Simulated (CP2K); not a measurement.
# The O K edge of methanol in the gas phase

Methanol (CH₄O) as a free molecule: its O 1s excitations, computed by linear-response time-dependent DFT in CP2K (PBE with 45 % exact exchange, aug-cc-pVTZ basis) at a relaxed geometry; the core level is corrected by the GW2X method. Each line is drawn as a Gaussian of 0.5 eV full width. The dashed line marks the ionisation threshold.

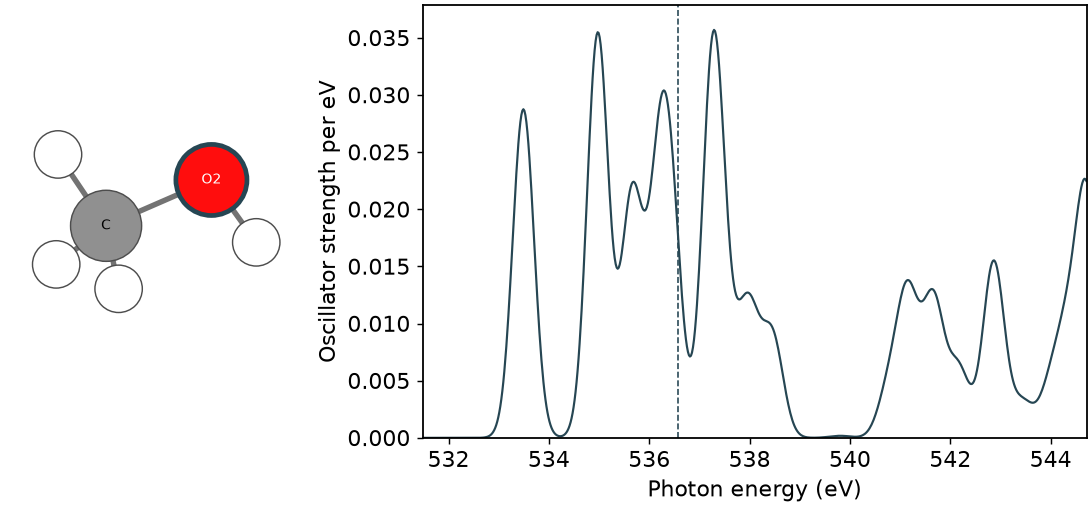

The first maximum lies at 533.5 eV, 3.1 eV below the threshold at 536.6 eV. Vibrations and relativity are left out; lines and thresholds can be off by up to about 3 eV. Above the threshold the continuum is cut into single lines by the finite basis, so their positions mean little.

Cost of the run (CP2K, core-level spectrum, PBEh(45%), all-electron, CH4O, 6 atoms, basis aug-cc-pVTZ): 20 s of wall time on 2 threads of Arm Neoverse V1, shared host.
